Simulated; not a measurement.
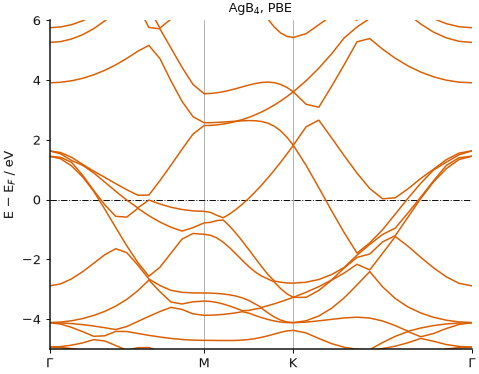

Band structure. Energies are counted from the Fermi level.

System: AgB₄ (sheet), 5 atoms in the cell.

```cif
data_structure
_symmetry_space_group_name_H-M 'P 1'
_symmetry_Int_Tables_number 1
_cell_length_a 2.9765
_cell_length_b 2.9765
_cell_length_c 31.5305
_cell_angle_alpha 90.000
_cell_angle_beta 90.000
_cell_angle_gamma 120.000
_cell_volume 241.92
loop_
_atom_site_label
_atom_site_type_symbol
_atom_site_fract_x
_atom_site_fract_y
_atom_site_fract_z
_atom_site_occupancy
Ag1 Ag 0.00000 0.00000 0.28544 1
B1 B 0.33333 0.66667 0.22234 1
B2 B 0.66667 0.33333 0.22234 1
B3 B 0.33333 0.66667 0.34853 1
B4 B 0.66667 0.33333 0.34853 1
```

Level of theory: DFT PBE, scalar-relativistic, plane waves, PAW, no spin polarisation, 12×12×1 k mesh, 420 eV cutoff.

Question: Metal, semiconductor or insulator?

Answer: A metal: bands cross the Fermi level along this path.

Question: Which levels at Γ lie nearest to the Fermi level?

Answer: At Γ the nearest levels lie 2.89 eV below and 1.45 eV above the Fermi level.

The structure is an invented one, so it need not be a known or stable phase.

Timing: the PBE single point behind this (5 atoms in its input) took 43 s on one thread of Arm Neoverse V2, with a peak memory of 0.47 GiB. The command was `dft run input.yaml --threads 1 --pin off --max-ram 2048MiB --backend cpu --events-out ev --progress --plain --runs-dir out`. The host was shared with other jobs. The program was a development build.
